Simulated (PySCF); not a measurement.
# C$_{3}$H$_{4}$N$_{2}$: geometry relaxation

System: C$_{3}$H$_{4}$N$_{2}$ (imidazole), SMILES c1c[nH]cn1.
Method: PBE0-D3(BJ)/def2-SVP geometry optimisation, gas phase (PySCF 2.14.0).

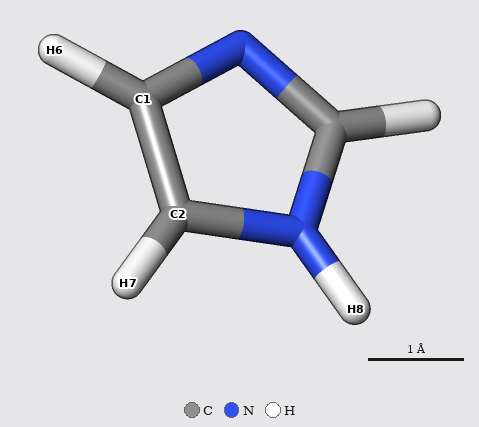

**Figure 1.** The input geometry (stick view, seen at an oblique angle; atoms are numbered from 1 in the order of the input).

**The input**
```
{"job": {"xc": "PBE0", "basis": "def2-SVP", "d3": "d3bj", "grid": 1, "kind": "geom"}, "charge": 0, "multiplicity": 1}
C     -0.804870    -0.922914     0.068951
C     -0.880625     0.411847    -0.203579
N      0.402115     0.877090    -0.124748
C      1.181750    -0.186282     0.187404
N      0.484400    -1.278036     0.309309
H     -1.591694    -1.648661     0.107911
H     -1.707386     1.049179    -0.439729
H      0.699931     1.827856    -0.269716
H      2.243502    -0.118091     0.313838
```

The first line tells a small driver script what to run in PySCF; the rest is the geometry in Å.

Run on 1 CPU thread, shared host.

Launch command:
```bash
OMP_NUM_THREADS=1 python <driver script> task.json out
```

**The program's output**
```
step   0  E = -225.80146839  max force = 0.014033
step   1  E = -225.80260811  max force = 0.002101
step   2  E = -225.80261646  max force = 0.000106
optimisation converged
```

**Trajectory as extended XYZ (Å, eV, eV/Å), 3 frames, from step=0 to step=2**
```
9
Properties=species:S:1:pos:R:3:forces:R:3 step=0 energy=-6144.37092
C    -0.8049   -0.9229    0.0689    0.3078   0.0337   0.0290
C    -0.8806    0.4118   -0.2036   -0.0147   0.1797  -0.0338
N     0.4021    0.8771   -0.1247   -0.0807  -0.0705   0.0022
C     1.1818   -0.1863    0.1874   -0.0912   0.0269  -0.0214
N     0.4844   -1.2780    0.3093    0.1724  -0.5064   0.1326
H    -1.5917   -1.6487    0.1079   -0.5925  -0.3900  -0.0044
H    -1.7074    1.0492   -0.4397   -0.5013   0.4048  -0.1443
H     0.6999    1.8279   -0.2697    0.0787   0.1756  -0.0279
H     2.2435   -0.1181    0.3138    0.7216   0.1461   0.0680
9
Properties=species:S:1:pos:R:3:forces:R:3 step=1 energy=-6144.40193
C    -0.8028   -0.9304    0.0739   -0.1081  -0.0699   0.0006
C    -0.8886    0.4123   -0.2062   -0.0151   0.0418  -0.0122
N     0.4006    0.8712   -0.1270    0.0338   0.0533  -0.0050
C     1.1908   -0.1893    0.1906    0.0462   0.0237   0.0016
N     0.4923   -1.2890    0.3185    0.0261  -0.0119   0.0072
H    -1.6183   -1.6545    0.1099    0.0552   0.0305   0.0023
H    -1.7269    1.0625   -0.4478    0.0310  -0.0282   0.0082
H     0.7065    1.8239   -0.2768   -0.0129  -0.0257   0.0023
H     2.2713   -0.0941    0.3151   -0.0562  -0.0136  -0.0050
9
Properties=species:S:1:pos:R:3:forces:R:3 step=2 energy=-6144.40216
C    -0.8028   -0.9313    0.0768    0.0054   0.0041  -0.0001
C    -0.8886    0.4110   -0.2078   -0.0028   0.0004  -0.0011
N     0.4001    0.8723   -0.1299   -0.0040  -0.0031   0.0004
C     1.1909   -0.1867    0.1913    0.0002  -0.0019   0.0004
N     0.4938   -1.2869    0.3228    0.0002   0.0002   0.0019
H    -1.6146   -1.6568    0.1156    0.0017  -0.0008   0.0016
H    -1.7270    1.0586   -0.4514    0.0028  -0.0019  -0.0010
H     0.7038    1.8244   -0.2833    0.0010   0.0022  -0.0011
H     2.2700   -0.0922    0.3160   -0.0045   0.0007  -0.0009
```

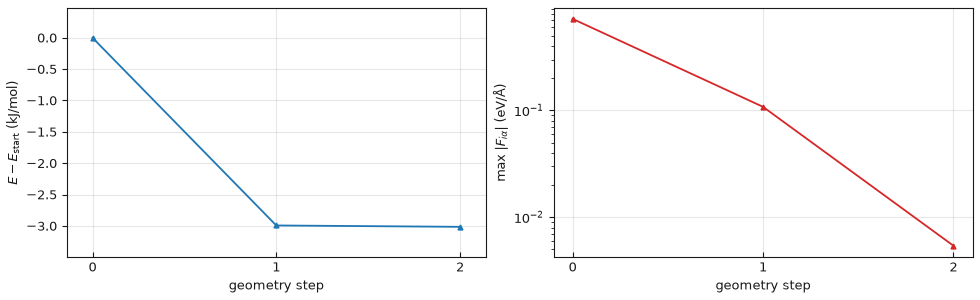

**Figure 2.** Progress of the relaxation, step by step (steps are counted from 0).

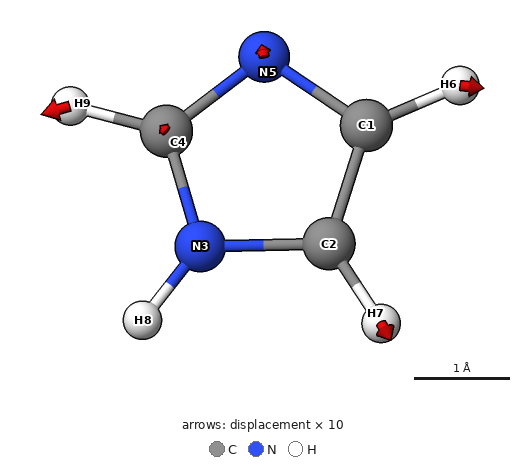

**Figure 3.** The starting structure with the displacements as red arrows, magnified 10 times (ball-and-stick view, seen at a tilt). The two geometries are laid on each other by the best rigid fit. Over 2 geometry steps the energy falls by 3.01 kJ/mol. The largest force component goes from 0.72 to 0.0054 eV/Å. The atom that moves furthest after the best rigid fit is H9 (0.033 Å). Largest moves by element: H 0.033 Å, N 0.015 Å, C 0.010 Å. Distances before and after: C1–H6 1.071 → 1.089 Å, C1–C2 1.364 → 1.375 Å, C1–N5 1.359 → 1.367 Å, C4–N5 1.301 → 1.309 Å. (Atoms are counted from 1 in the order of the input.)

**Results in brief**

```json
{"quantity": "outcome", "value": "converged"}
{"quantity": "total energy", "value": "−225.802616 hartree"}
{"quantity": "dipole moment", "value": "3.80 D"}
{"quantity": "point group", "value": "Cs"}
{"quantity": "wall time", "value": "6.2 s"}
{"quantity": "peak memory", "value": "0.39 GiB"}
```

Hardware used: one thread of AMD EPYC 7R43. The machine was shared with other jobs.
